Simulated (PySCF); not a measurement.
## C2H9NSi: NMR shielding calculation

C2H9NSi, computed with GIAO LDA/pcSseg-1 NMR shielding, non-relativistic, gas phase (PySCF 2.14.0).

The geometry comes from this level: GFN2-xTB. It belongs to a series of runs on one base structure; here: LDA/pcSseg-1; damp 0.2; conv 1e-07. Figures and captions count atoms from 1; the log counts them from 0 in places.

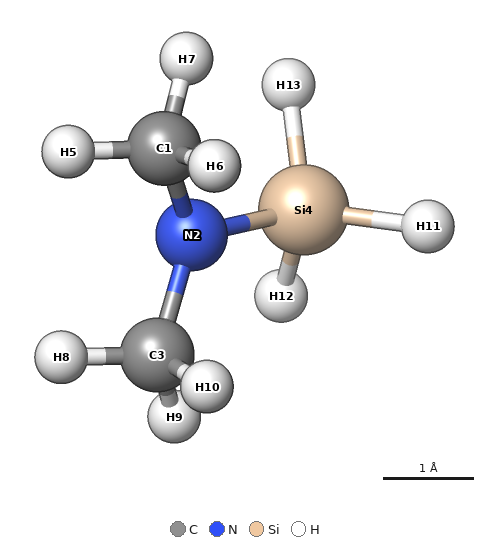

*The structure (ball-and-stick view, seen at a tilt; atoms are numbered from 1 in the order of the input).*

Bond lengths as drawn: C–H 1.09 to 1.10 Å, C–N 1.44 Å, H–Si 1.46 to 1.47 Å and N–Si 1.72 Å.

### Input file
```
{"job": {"kind": "nmr", "xc": "LDA", "basis": "pcSseg-1", "pop": false, "scf": {"damp": 0.2, "conv": 1e-07}}, "charge": 0, "multiplicity": 1}
C     -0.370657     1.360522     0.457868
N     -0.024886     0.085866    -0.117056
C     -1.183536    -0.741000    -0.337760
Si     1.536855    -0.600119     0.099633
H     -1.088891     1.876217    -0.187042
H     -0.825532     1.253652     1.451294
H      0.520074     1.976398     0.551451
H     -1.897603    -0.214979    -0.979051
H     -0.887899    -1.665260    -0.827490
H     -1.693841    -0.992475     0.601264
H      1.800107    -1.203257     1.419572
H      1.640621    -1.640955    -0.922137
H      2.470801     0.505876    -0.106866
```

The first line tells a small driver script what to run in PySCF; the rest is the geometry in Å.

Run as:
```bash
OMP_NUM_THREADS=1 python <driver script> task.json out
```

### Log
```
damping 0.20 in the first 6 cycles
final grid: 93688 points
cycle   1  E = -423.3804765863  dE =  1.254e-01  |g| = 5.004e-01  |ddm| = 3.033e+00
cycle   2  E = -423.3379790252  dE =  4.250e-02  |g| = 6.681e-01  |ddm| = 1.358e+00
cycle   3  E = -423.2407059777  dE =  9.727e-02  |g| = 9.586e-01  |ddm| = 1.655e+00
cycle   4  E = -422.8139571773  dE =  4.267e-01  |g| = 1.583e+00  |ddm| = 3.652e+00
cycle   5  E = -422.2528291985  dE =  5.611e-01  |g| = 2.410e+00  |ddm| = 4.167e+00
cycle   6  E = -414.8764129217  dE =  7.376e+00  |g| = 4.474e+00  |ddm| = 2.530e+01
cycle   7  E = -396.5958130710  dE =  1.828e+01  |g| = 9.693e+00  |ddm| = 2.611e+01
cycle   8  E = -413.8035710960  dE = -1.721e+01  |g| = 5.675e+00  |ddm| = 7.611e+00
cycle   9  E = -422.3013896027  dE = -8.498e+00  |g| = 2.257e+00  |ddm| = 6.120e+00
cycle  10  E = -423.0973877363  dE = -7.960e-01  |g| = 1.081e+00  |ddm| = 1.911e+00
cycle  11  E = -423.2951220525  dE = -1.977e-01  |g| = 8.613e-01  |ddm| = 1.382e+00
cycle  12  E = -423.4325511366  dE = -1.374e-01  |g| = 2.157e-01  |ddm| = 7.911e-01
cycle  13  E = -423.4459055699  dE = -1.335e-02  |g| = 6.715e-02  |ddm| = 3.643e-01
cycle  14  E = -423.4467865739  dE = -8.810e-04  |g| = 1.066e-02  |ddm| = 5.964e-02
cycle  15  E = -423.4468185773  dE = -3.200e-05  |g| = 1.508e-03  |ddm| = 1.583e-02
cycle  16  E = -423.4468191710  dE = -5.937e-07  |g| = 3.175e-04  |ddm| = 2.246e-03
cycle  17  E = -423.4468192003  dE = -2.930e-08  |g| = 5.027e-05  |ddm| = 6.149e-04
converged SCF energy = -423.4468192003

GIAO shielding tensors (ppm)
atom      isotropic    diamagn.    paramagn.     s11        s22        s33       span
  0 C      138.148     246.335    -108.186    113.051    116.787    184.607     71.556
  1 N      253.455     324.280     -70.826    220.836    256.093    283.436     62.600
  2 C      138.135     246.461    -108.326    113.022    116.827    184.555     71.534
  3 Si     362.541     882.633    -520.092    292.195    323.374    472.054    179.858
  4 H       28.653      29.301      -0.648     24.502     26.288     35.169     10.666
  5 H       28.704      29.196      -0.493     24.558     26.579     34.974     10.416
  6 H       28.327      29.959      -1.632     23.950     26.760     34.273     10.323
  7 H       28.649      29.361      -0.712     24.496     26.287     35.164     10.668
  8 H       28.325      30.043      -1.718     23.948     26.759     34.269     10.321
  9 H       28.700      29.261      -0.561     24.555     26.578     34.968     10.412
 10 H       26.071      29.139      -3.068     22.637     23.621     31.955      9.318
 11 H       26.287      29.868      -3.581     22.884     24.811     31.166      8.283
 12 H       26.287      29.858      -3.571     22.887     24.812     31.164      8.277
```

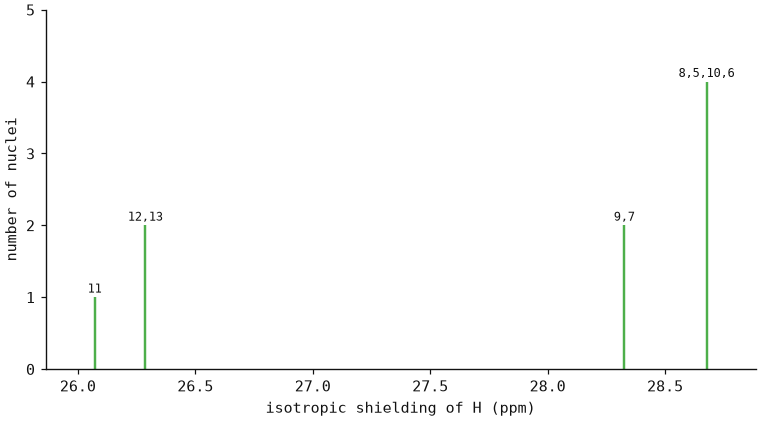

*Isotropic shieldings of the hydrogen nuclei in this fixed geometry, labelled by atom number; shielding grows to the right, so chemical shift grows to the left.*

The least shielded is H11 (26.1 ppm), the most shielded H6 (28.7 ppm).

### Results in brief

```tsv
quantity	value
outcome	converged
total energy	−423.446819 hartree
HOMO	−5.04 eV
LUMO	−0.43 eV
dipole moment	0.88 D
isotropic shielding, C	138.1 ppm
isotropic shielding, N	253.5 ppm
isotropic shielding, Si	362.5 ppm
isotropic shielding, H	26.1 to 28.7 ppm
hardware	1 CPU thread, shared host
wall time	17 s
peak memory	0.46 GiB
```

### Notes

Settings chosen away from the usual ones: LDA/pcSseg-1; damp 0.2; conv 1e-07.

Hardware used: one thread of Arm Neoverse N1. The machine was shared with other jobs.
